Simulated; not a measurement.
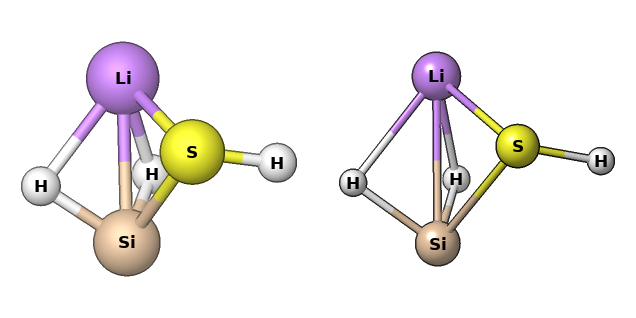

The same structure drawn twice, from different directions.

The computed structure is the end point of a PBE0-D4/def2-TZVP optimisation. No frequency run is at hand to confirm it as a minimum.

**Give the formula.**

H3LiSSi, 6 atoms: 3 hydrogen, 1 lithium, 1 sulfur and 1 silicon.

**How many sets of symmetry-equivalent atoms are there?**

6: 1 Li, 1 S, 1 Si, 1 H, 1 H, 1 H.

**Give the symmetry (Schoenflies symbol).**

C1.

**How many bonds of each kind are drawn?**

2 Si–H, 2 Li–H, 1 Li–S, 1 S–Si, 1 Li–Si, 1 S–H. Sticks follow a distance rule.

The PBE0-D4/def2-TZVP run behind this (6 atoms in its input) needed 18 s of wall time on 2 threads of Arm Neoverse V1. The host was shared with other jobs. The program was a development build.
